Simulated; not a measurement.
The crystal is PbO (honeycomb monolayer).

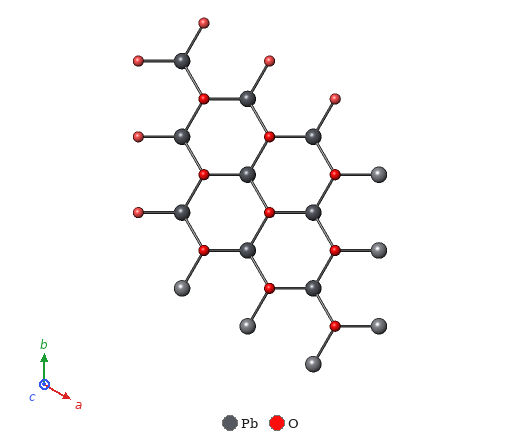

The structure (lead dark grey, oxygen red). 3×3×1 cells are drawn. Some periodic images of atoms are drawn too.

The cell holds 2 atoms: 1 Pb and 1 O. Cell: a = 3.617 Å, b = 3.617 Å, c = 25.000 Å, α = 90.0°, β = 90.0°, γ = 120.0°. Vacuum lies along c.

```
Pb O
1.0
     3.61688    0.00000    0.00000
    -1.80844    3.13231    0.00000
     0.00000    0.00000   25.00000
Pb O
1 1
Direct
  0.33333 0.66667 0.48162
  0.66667 0.33333 0.51838
```

The structure was relaxed with PBE. The runs that relaxed it are not among those shown. Spin-orbit coupling is left out unless a run names it. PAW set soft_2, made with PBE.

Gaps computed with an electronic-structure code without a self-energy: PBE 1.76 eV and r2SCAN 2.15 eV.

**Question.** What gap should G0W0 on PBE give (6×6×1 mesh, 376 empty bands, screening to 70 eV, default PAW files)?

About 2.97 eV: on its mesh the run moves the gap from 1.77 eV by +1.21 eV. Among the scalar-relativistic levels given, r2SCAN is nearest (−0.82 eV). Bands and cutoff are finite, so the gap is not at the basis limit. The miss can reach some tenths of an eV and take either sign; the mesh is an error of its own. The mesh in the plane is coarse for a sheet; gap and any exciton binding can still move on denser ones. The many-body steps are scalar-relativistic: spin-orbit coupling is not in them.

Measured cost of the runs behind these results (PbO, 2 atoms), all on 4 threads of Arm Neoverse V1, shared host:

| run | level | k-mesh | cutoff | empty bands | screening cutoff | frequencies | wall time |
| --- | --- | --- | --- | --- | --- | --- | --- |
| SCF and bands | PBE | 6×6×1 | 420 eV | – | – | – | 2.6 s |
| G0W0 | PBE | 6×6×1 | 420 eV | 376 | 70 eV | contour deformation | 2.6 min |
| SCF and bands | r2SCAN | 9×9×1 | 500 eV | – | – | – | 6.4 s |

[Paths, hosts, dates, memory and timing lines, banners, echoed tables and standing remarks are left out of the program output.]

[Logs are printed without paths, hosts, clocks, repeated set-up lines and the standing remarks that a program may print on its own settings, such as how far it seeks lower states.]

[Runs of the session that timed out or met a known fault of the program may be left out.]

[Cells called generated may have been cut or substituted from an entry of the Crystallography Open Database or the Materials Project.]

[Hosts, paths, dates, database ids (printed as entryN), source tags and the programs' standing remarks are cut or masked in the printed files.]
